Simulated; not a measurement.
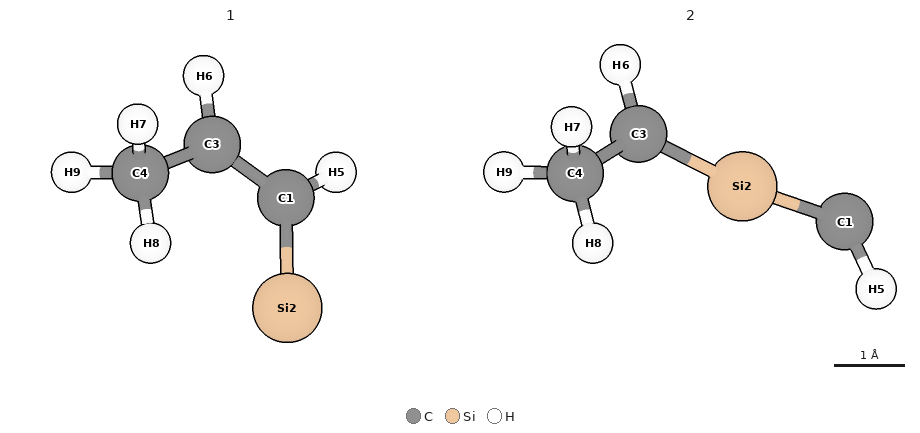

Two geometries of C3H5Si (charge +1), drawn at one scale. One is the start of a relaxation, the other its converged end. A ball-and-stick model, seen at a tilt.

The calculation used RKS PBE0-D4/def2-TZVP. (force threshold 0.005 eV/Å; at most 200 steps)

**Which geometry has the lower energy?**

Structure 1 is the relaxed one. The atom that moves furthest after the best rigid fit is H5 (2.04 Å). By element the largest moves are H 2.04 Å, Si 1.97 Å, C 1.68 Å. Among the contacts that change: C1–C3 3.533 → 1.360 Å, Si2–C3 1.805 → 2.633 Å, C1–Si2 1.738 → 1.788 Å, C4–H8 1.087 → 1.106 Å. New bonds form, among them: C1–C3 (3.53 → 1.36 Å). Bonds break, among them: Si2–C3 (1.80 → 2.63 Å). Bond angles that change, for instance: Si2–C1–H5 121.8° → 126.9°, H7–C4–H9 103.1° → 106.7°, H7–C4–H8 109.6° → 107.2°. After 37 accepted moves (42 points after the start) the energy has fallen by 402.0 kJ/mol. Largest force component: 1.3 eV/Å at the start, 0.0011 eV/Å at the end. The line search rejected the trial steps at points 2, 9, 31, 38, 41 of the run, counted from 0. The run took 2 min on 2 threads of Arm Neoverse V2, with other jobs on the host.
